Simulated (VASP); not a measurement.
# GaP(110): relaxation, ionisation energy and affinity

Aim: ionisation energy and electron affinity of GaP(110), from a slab and a bulk run lined up through core potentials. The crystal is strained by +4 % in the plane, against this functional's own lattice.

Method: PBE; plane waves and PAW (Ga, P), in the first sound run; inputs show where later runs differ, in VASP 6.6.1.

## 1. Starting point

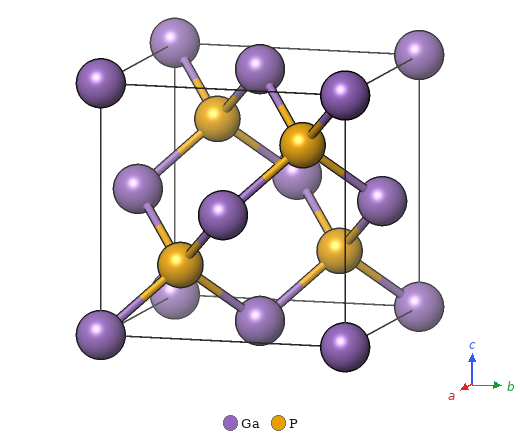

Start, viewed slightly off an axis; gallium purple, phosphorus orange. This picture shows the conventional cell, with its axes. Bonds to atoms that aren't drawn are left out. Some periodic images of atoms are drawn too.

Structure file:

```cif
data_structure
_symmetry_space_group_name_H-M 'P 1'
_symmetry_Int_Tables_number 1
_cell_length_a 3.8537
_cell_length_b 3.8537
_cell_length_c 3.8537
_cell_angle_alpha 60.000
_cell_angle_beta 60.000
_cell_angle_gamma 60.000
_cell_volume 40.47
loop_
_atom_site_label
_atom_site_type_symbol
_atom_site_fract_x
_atom_site_fract_y
_atom_site_fract_z
_atom_site_occupancy
Ga1 Ga 0.00000 0.00000 0.00000 1
P2 P 0.25000 0.25000 0.25000 1
```

## 2. Relaxing the bulk crystal

The later steps need the crystal at this functional's own lattice; a raised cutoff keeps the stress reliable while the cell changes.

INCAR reads:

```
SYSTEM = GaP
PREC = Accurate
ENCUT = 350
EDIFF = 1E-06
NELM = 120
ISMEAR = 0
SIGMA = 0.03
LREAL = .FALSE.
ALGO = Normal
GGA = PE
NBANDS = 10
LORBIT = 11
LWAVE = .FALSE.
LCHARG = .FALSE.
KPAR = 4
IBRION = 2
NSW = 40
ISIF = 3
EDIFFG = -0.02
POTIM = 0.4
```

POSCAR reads:

```
GaP
1.0
    0.0000000000      2.7250000000      2.7250000000
    2.7250000000      0.0000000000      2.7250000000
    2.7250000000      2.7250000000      0.0000000000
Ga P
1 1
Direct
    0.0000000000      0.0000000000      0.0000000000
    0.2500000000      0.2500000000      0.2500000000
```

KPOINTS reads:

```
Automatic mesh
0
Gamma
6 6 6
0 0 0
```

The projector-augmented-wave data sets are Ga and P (PBE family, release 64).

On the command line:

```console
> mpirun -np 4 vasp_std
```

The program printed:

```text
[banner, memory and clock lines left out]
running    4 mpi-ranks, on    1 nodes
 distrk:  each k-point on    1 cores,    4 groups
 distr:  one band on    1 cores,    1 groups

 POSCAR found type information on POSCAR GaP
 POSCAR found :  2 types and       2 ions
 LDA part: xc-table for (Slater+PW92), standard interpolation
 POSCAR, INCAR and KPOINTS ok, starting setup
 FFT: planning ... GRIDC
 FFT: planning ... GRID_SOFT
 FFT: planning ... GRID
 WAVECAR not read
 entering main loop
       N       E                     dE             d eps       ncg     rms          rms(c)
DAV:   1     0.823516242829E+01    0.82352E+01   -0.27620E+03   320   0.503E+02
DAV:   2    -0.884310282800E+01   -0.17078E+02   -0.16581E+02   426   0.795E+01
DAV:   3    -0.935606324713E+01   -0.51296E+00   -0.51227E+00   398   0.139E+01
DAV:   4    -0.935874501704E+01   -0.26818E-02   -0.26815E-02   426   0.118E+00
DAV:   5    -0.935875999186E+01   -0.14975E-04   -0.14975E-04   388   0.743E-02    0.510E+00
DAV:   6    -0.911494235458E+01    0.24382E+00   -0.47143E-01   364   0.272E+00    0.316E+00
DAV:   7    -0.906838419754E+01    0.46558E-01   -0.17465E-01   364   0.188E+00    0.122E+00
DAV:   8    -0.906683586191E+01    0.15483E-02   -0.13943E-02   354   0.605E-01    0.137E-01
DAV:   9    -0.906695881047E+01   -0.12295E-03   -0.55555E-04   378   0.145E-01    0.756E-02
DAV:  10    -0.906712057768E+01   -0.16177E-03   -0.23263E-04   388   0.919E-02    0.122E-02
DAV:  11    -0.906712244781E+01   -0.18701E-05   -0.13539E-05   444   0.167E-02    0.864E-03
DAV:  12    -0.906712337296E+01   -0.92515E-06   -0.16309E-06   360   0.824E-03
   1 F= -.90671234E+01 E0= -.90671234E+01  d E =-.906712E+01
 curvature:   0.00 expect dE= 0.000E+00 dE for cont linesearch  0.000E+00
 trial: gam= 0.00000 g(F)=  0.605E-47 g(S)=  0.607E-01 ort = 0.000E+00 (trialstep = 0.100E+01)
 search vector abs. value=  0.607E-01
 bond charge predicted
       N       E                     dE             d eps       ncg     rms          rms(c)
DAV:   1    -0.912981886835E+01   -0.62696E-01   -0.10211E+00   338   0.484E+00    0.112E+00
DAV:   2    -0.909687109794E+01    0.32948E-01   -0.74918E-02   356   0.124E+00    0.584E-01
DAV:   3    -0.908933280126E+01    0.75383E-02   -0.22327E-02   350   0.662E-01    0.155E-01
DAV:   4    -0.908861752957E+01    0.71527E-03   -0.99160E-04   348   0.174E-01    0.103E-01
DAV:   5    -0.908845156498E+01    0.16596E-03   -0.28856E-04   350   0.852E-02    0.583E-02
DAV:   6    -0.908845479349E+01   -0.32285E-05   -0.80945E-06   372   0.182E-02    0.332E-02
DAV:   7    -0.908845561379E+01   -0.82031E-06   -0.31481E-06   356   0.926E-03
   2 F= -.90884556E+01 E0= -.90884556E+01  d E =-.213322E-01
 trial-energy change:   -0.021332  1 .order   -0.022571   -0.060746    0.015603
 step:   0.7789(harm=  0.7956)  dis= 0.00000  next Energy=    -9.090194 (dE=-0.231E-01)
 bond charge predicted
       N       E                     dE             d eps       ncg     rms          rms(c)
DAV:   1    -0.909213722895E+01   -0.36824E-02   -0.50652E-02   336   0.110E+00    0.247E-01
DAV:   2    -0.909054666701E+01    0.15906E-02   -0.35137E-03   354   0.270E-01    0.131E-01
DAV:   3    -0.909018361832E+01    0.36305E-03   -0.11131E-03   350   0.147E-01    0.385E-02
DAV:   4    -0.909015636032E+01    0.27258E-04   -0.44403E-05   352   0.376E-02    0.268E-02
DAV:   5    -0.909015120907E+01    0.51512E-05   -0.16489E-05   352   0.199E-02    0.131E-02
DAV:   6    -0.909015127559E+01   -0.66513E-07   -0.40353E-07   190   0.436E-03
   3 F= -.90901513E+01 E0= -.90901513E+01  d E =-.230279E-01
 curvature:  -0.40 expect dE=-0.361E-06 dE for cont linesearch -0.361E-06
 trial: gam=-0.00386 g(F)=  0.237E-46 g(S)=  0.913E-06 ort = 0.235E-03 (trialstep = 0.956E+00)
 search vector abs. value=  0.114E-09
 reached required accuracy - stopping structural energy minimisation
```

Run time: 2.6 s. Hardware: 4 MPI ranks of Intel Xeon 6975P-C (Granite Rapids), shared host; peak memory 0.5 GiB; 8.1 s of CPU time.

The logs omit lines about the potential files and the build; timing stands in the text.

OUTCAR, selected parts (step 2):

```text
ion  position               nearest neighbor table
   1  0.000  0.000  0.000-   2 2.36   2 2.36   2 2.36   2 2.36
   2  0.250  0.250  0.250-   1 2.36   1 2.36   1 2.36   1 2.36

  LATTYP: Found a face centered cubic cell.
 ALAT       =     5.4500000000

 Subroutine GETGRP returns: Found 24 space group operations
 (whereof 24 operations were pure point group operations)

The static configuration has the point symmetry T_d .

 Found     16 irreducible k-points:

   k-points           NKPTS =     16   k-points in BZ     NKDIM =     16   number of bands    NBANDS=     10

   dimension x,y,z NGX =    24 NGY =   24 NGZ =   24
   dimension x,y,z NGXF=    48 NGYF=   48 NGZF=   48

   ENCUT  =  350.0 eV  25.72 Ry    5.07 a.u.   5.88  5.88  5.88*2*pi/ulx,y,z

   NELECT =       8.0000    total number of electrons

 k-points in reciprocal lattice and weights: Automatic mesh
   0.00000000  0.00000000  0.00000000       0.005
   0.16666667  0.00000000  0.00000000       0.037
   0.33333333  0.00000000  0.00000000       0.037
   0.50000000  0.00000000  0.00000000       0.019
   0.16666667  0.16666667  0.00000000       0.028
   0.33333333  0.16666667  0.00000000       0.111
   0.50000000  0.16666667  0.00000000       0.111
  -0.33333333  0.16666667  0.00000000       0.111
  -0.16666667  0.16666667  0.00000000       0.056
[...]
-0.33333333  0.33333333  0.16666667       0.111
  -0.33333333  0.50000000  0.16666667       0.056

 average (electrostatic) potential at core
       1 -14.1014       2 -85.0268

 E-fermi :   3.1272

 k-point     1 :       0.0000    0.0000    0.0000
  band No.  band energies     occupation
      1      -9.1910      2.00000
      2       2.9407      2.00000
      3       2.9407      2.00000
      4       2.9407      2.00000
      5       4.4536      0.00000
      6       6.8763      0.00000
      7       6.8763      0.00000
      8       6.8763      0.00000
      9      11.5909      0.00000
    ...

 k-point     2 :       0.1667    0.0000    0.0000
  band No.  band energies     occupation
      1      -8.8769      2.00000
      2       0.5876      2.00000
      3       2.5975      2.00000
      4       2.5975      2.00000
      5       5.1967      0.00000
      6       7.3968      0.00000
      7       7.3968      0.00000
      8       7.8511      0.00000
      9      11.8836      0.00000
    ...

 k-point     3 :       0.3333    0.0000    0.0000
  band No.  band energies     occupation
      1      -8.0405      2.00000
      2      -2.0954      2.00000
      3       2.0956      2.00000
      4       2.0956      2.00000
      5       4.7395      0.00000
      6       7.7781      0.00000
      7       7.7781      0.00000
      8      10.3357      0.00000
      9      12.5163      0.00000
    ...

  Total        0.0039704      0.0039704      0.0039704     -0.0000000      0.0000000      0.0000000
  in kB        0.1501460      0.1501460      0.1501460     -0.0000000      0.0000000      0.0000000
  external PRESSURE =       0.1501460 kB  Pullay stress =       0.0000000 kB

  energy-cutoff  :      350.00
  volume of cell :       42.37
      direct lattice vectors                 reciprocal lattice vectors
    -0.000000000  2.766953723  2.766953723    -0.180704143  0.180704143  0.180704143
     2.766953723 -0.000000000  2.766953723     0.180704143 -0.180704143  0.180704143
     2.766953723  2.766953723  0.000000000     0.180704143  0.180704143 -0.180704143

 POSITION                                       TOTAL-FORCE (eV/Angst)
 -----------------------------------------------------------------------------------
      0.00000      0.00000      0.00000         0.000000      0.000000      0.000000
      1.38348      1.38348      1.38348        -0.000000     -0.000000     -0.000000
 -----------------------------------------------------------------------------------
    total drift:                               -0.000000     -0.000000     -0.000000

  FREE ENERGIE OF THE ION-ELECTRON SYSTEM (eV)
  ---------------------------------------------------
  free  energy   TOTEN  =        -9.0901512756 eV

  energy  without entropy=       -9.0901512756  energy(sigma->0) =       -9.09015128

 reached required accuracy - stopping structural energy minimisation

 total charge
# of ion       s       p       d       tot
------------------------------------------
    1        1.063   1.214   0.154   2.431
    2        1.024   1.505   0.000   2.529
--------------------------------------------------
tot          2.087   2.719   0.154   4.960

[... 3 further parts left out ...]
```

The data set Ga keeps the semicore shell frozen, which is cheaper and a little less accurate. The run keeps the 24 symmetry operations of its start, so it cannot find a distortion of lower symmetry.

Relaxation path:

| step | energy less that of the first step (eV) | largest force (eV/Å) | pressure (GPa) | volume (Å³) |
| --- | --- | --- | --- | --- |
| 1 | 0.0000 | 0.0000 | 4.06 | 40.47 |
| 2 | -0.0213 | 0.0000 | -0.98 | 42.92 |
| 3 | -0.0230 | 0.0000 | 0.01 | 42.37 |

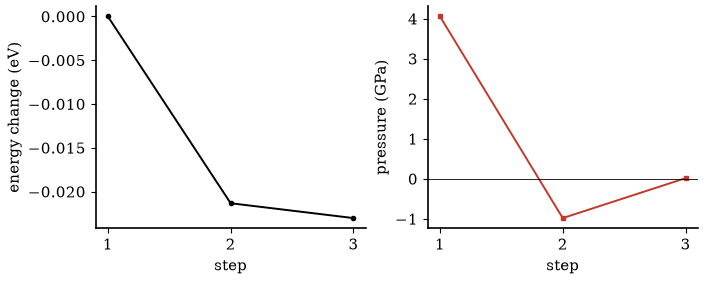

Energy and pressure along the relaxation.

| conventional cell, symmetrised | before | after | change |
| --- | --- | --- | --- |
| a (Å) | 5.450 | 5.534 | +1.5 % |
| b (Å) | 5.450 | 5.534 | +1.5 % |
| c (Å) | 5.450 | 5.534 | +1.5 % |
| volume (Å³/atom) | 20.23 | 21.18 | +4.7 % |

The relaxed structure:

```
Ga P
1.0
     0.00000    2.76695    2.76695
     2.76695    0.00000    2.76695
     2.76695    2.76695    0.00000
Ga P
1 1
Direct
  0.00000 0.00000 0.00000
  0.25000 0.25000 0.25000
```

This step gave:

```yaml
electronic_cycles: 25
electrons: 8
free_energy_toten: -9.090 eV
fermi_energy: 3.127 eV
```

The run ended after 3 ionic steps, 0.023 eV below its first step, once forces and stress met EDIFFG = -0.02.

## 3. Band edges of the bulk

A static run of the unstrained bulk, for comparison; the line-up uses the strained bulk below.

INCAR reads:

```
SYSTEM = GaP
PREC = Normal
ENCUT = 320
EDIFF = 1E-06
NELM = 120
ISMEAR = 0
SIGMA = 0.03
LREAL = .FALSE.
ALGO = Normal
GGA = PE
NBANDS = 10
LORBIT = 11
LWAVE = .FALSE.
LCHARG = .FALSE.
KPAR = 4
```

POSCAR reads:

```
GaP
1.0
    0.0000000000      2.7669537234      2.7669537234
    2.7669537234      0.0000000000      2.7669537234
    2.7669537234      2.7669537234      0.0000000000
Ga P
1 1
Direct
    0.0000000000      0.0000000000      0.0000000000
    0.2500000000      0.2500000000      0.2500000000
```

KPOINTS reads:

```
Automatic mesh
0
Gamma
14 14 14
0 0 0
```

On the command line:

```console
> mpirun -np 4 vasp_std
```

The program printed:

```text
[... set-up lines as in an earlier step ...]
 entering main loop
       N       E                     dE             d eps       ncg     rms          rms(c)
DAV:   1     0.934009348542E+01    0.93401E+01   -0.27779E+03  2088   0.476E+02
DAV:   2    -0.876908496691E+01   -0.18109E+02   -0.17455E+02  2866   0.807E+01
DAV:   3    -0.936929426412E+01   -0.60021E+00   -0.59942E+00  2590   0.145E+01
DAV:   4    -0.937279996466E+01   -0.35057E-02   -0.35052E-02  2622   0.128E+00
DAV:   5    -0.937282535052E+01   -0.25386E-04   -0.25385E-04  2632   0.967E-02    0.483E+00
DAV:   6    -0.914535146643E+01    0.22747E+00   -0.48003E-01  2246   0.268E+00    0.297E+00
DAV:   7    -0.910672818026E+01    0.38623E-01   -0.16010E-01  2422   0.179E+00    0.118E+00
DAV:   8    -0.910527483746E+01    0.14533E-02   -0.13665E-02  2344   0.588E-01    0.135E-01
DAV:   9    -0.910539383270E+01   -0.11900E-03   -0.63097E-04  2476   0.148E-01    0.742E-02
DAV:  10    -0.910556668296E+01   -0.17285E-03   -0.26120E-04  2352   0.969E-02    0.133E-02
DAV:  11    -0.910556809597E+01   -0.14130E-05   -0.13862E-05  2928   0.161E-02    0.856E-03
DAV:  12    -0.910556918951E+01   -0.10935E-05   -0.19521E-06  2318   0.891E-03    0.128E-03
DAV:  13    -0.910556934784E+01   -0.15833E-06   -0.13480E-07  1236   0.164E-03
   1 F= -.91055693E+01 E0= -.91055693E+01  d E =-.253663E-21
```

Elapsed: 2.2 s, on 4 MPI ranks; peak memory 0.49 GiB.

Parts of OUTCAR (step 3):

```text
  LATTYP: Found a face centered cubic cell.
 ALAT       =     5.5339074468

The static configuration has the point symmetry T_d .

 Found    104 irreducible k-points:

   k-points           NKPTS =    104   k-points in BZ     NKDIM =    104   number of bands    NBANDS=     10

   dimension x,y,z NGX =    18 NGY =   18 NGZ =   18
   dimension x,y,z NGXF=    36 NGYF=   36 NGZF=   36

   ENCUT  =  320.0 eV  23.52 Ry    4.85 a.u.   5.71  5.71  5.71*2*pi/ulx,y,z

   NELECT =       8.0000    total number of electrons

 E-fermi :   3.1195

 k-point     1 :       0.0000    0.0000    0.0000
  band No.  band energies     occupation
      1      -9.1978      2.00000
      2       2.9326      2.00000
      3       2.9326      2.00000
      4       2.9326      2.00000
      5       4.4477      0.00000
      6       6.8753      0.00000
      7       6.8753      0.00000
      8       6.8753      0.00000
      9      11.5852      0.00000
    ...

 k-point     2 :       0.0714    0.0000    0.0000
  band No.  band energies     occupation
      1      -9.1392      2.00000
      2       2.2126      2.00000
      3       2.8570      2.00000
      4       2.8570      2.00000
      5       4.9087      0.00000
      6       6.9809      0.00000
      7       6.9947      0.00000
      8       6.9947      0.00000
      9      11.9127      0.00000
    ...

  Total       -0.0044760     -0.0044760     -0.0044760      0.0000000     -0.0000000      0.0000000
  in kB       -0.1692648     -0.1692648     -0.1692648      0.0000000     -0.0000000      0.0000000
  external PRESSURE =      -0.1692648 kB  Pullay stress =       0.0000000 kB

  energy-cutoff  :      320.00
  volume of cell :       42.37
      direct lattice vectors                 reciprocal lattice vectors
     0.000000000  2.766953723  2.766953723    -0.180704143  0.180704143  0.180704143
     2.766953723  0.000000000  2.766953723     0.180704143 -0.180704143  0.180704143
     2.766953723  2.766953723  0.000000000     0.180704143  0.180704143 -0.180704143

 POSITION                                       TOTAL-FORCE (eV/Angst)
 -----------------------------------------------------------------------------------
      0.00000      0.00000      0.00000         0.000000     -0.000000      0.000000
      1.38348      1.38348      1.38348        -0.000000      0.000000     -0.000000
 -----------------------------------------------------------------------------------
    total drift:                               -0.000000     -0.000000     -0.000000

  FREE ENERGIE OF THE ION-ELECTRON SYSTEM (eV)
  ---------------------------------------------------
  free  energy   TOTEN  =        -9.1055693478 eV

  energy  without entropy=       -9.1055693478  energy(sigma->0) =       -9.10556935

 total charge
# of ion       s       p       d       tot
------------------------------------------
    1        1.066   1.212   0.154   2.432
    2        1.026   1.502   0.000   2.529
--------------------------------------------------
tot          2.093   2.714   0.154   4.960

[... 1 part as in an earlier step ...]

[... 7 further parts left out ...]
```

The gap is read on the k-mesh alone, so it is an upper bound where the band edges lie off the mesh.

Numbers from this step:

```
electronic cycles              : 13
free energy (TOTEN)            : -9.106 eV
Fermi energy                   : 3.119 eV
metallic                       : no
gap on the k-mesh              : 1.515 eV
least direct gap on the k-mesh : 1.515 eV
```

(Continued in part 2 of 4.)

[Lines on the potential files, build, host, timing and source positions are cut from VASP's logs without a mark.]

[Logs are printed without paths, hosts, clocks, repeated set-up lines and the standing remarks that a program may print on its own settings, such as how far it seeks lower states.]

[Hosts, paths, dates, database ids (printed as entryN), source tags and the programs' standing remarks are cut or masked in the printed files.]

[Runs that stopped without an error message from VASP are left out.]

[In band tables of VASP the shares of atoms and orbitals are scaled to a sum of 1 inside the atoms' spheres.]
